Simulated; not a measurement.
# Bands of 1T-SrCl₂ 5 layers along high-symmetry lines in an electric field

1T-SrCl₂ 5 layers, with a = 4.318 Å in the plane. Computed with LDA (a plane-wave cutoff of 420 eV and 12 × 12 × 1 k-points). The field stands at right angles to the layer. Each panel has its zero at its own valence-band top.

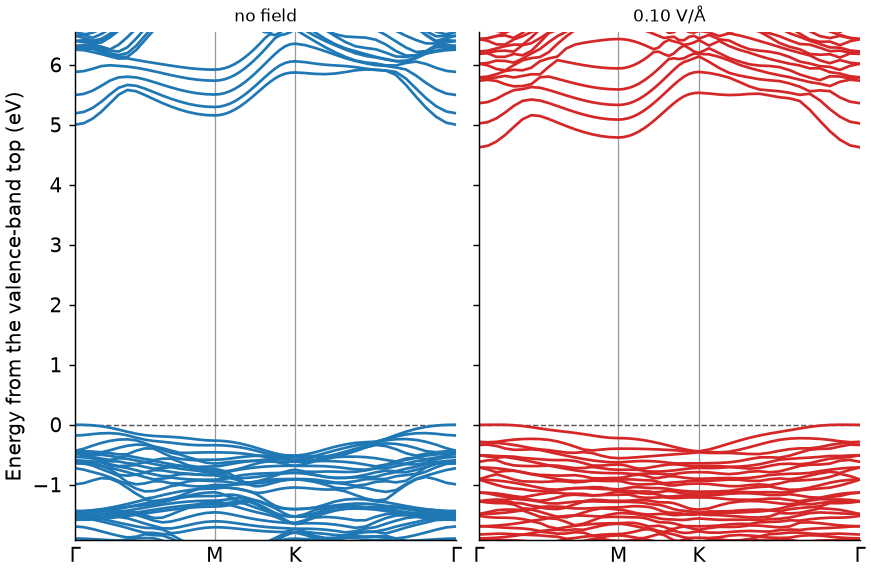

```
   field  gap on the path (eV)  smallest vertical gap (eV)                                     valence top  conduction bottom
no field                  5.00                        5.00                                               Γ                  Γ
0.10 V/Å                  4.62                        4.63  between Γ and K (about 13 % of the way from Γ)                  Γ
```

The gap on this path is largest with no field, 5.00 eV, and smallest with 0.10 V/Å, 4.62 eV. LDA as a rule gives too small a gap, so the measured one is probably larger.

Wall times of the underlying runs (LDA, SrCl2, 15 atoms, k-mesh 12×12×1, cutoff 420 eV), all on 4 threads of Arm Neoverse V1, shared host:

| run | wall time |
| --- | --- |
| SCF, bands and DOS | 1.8 min |
| SCF and bands | 95 s |
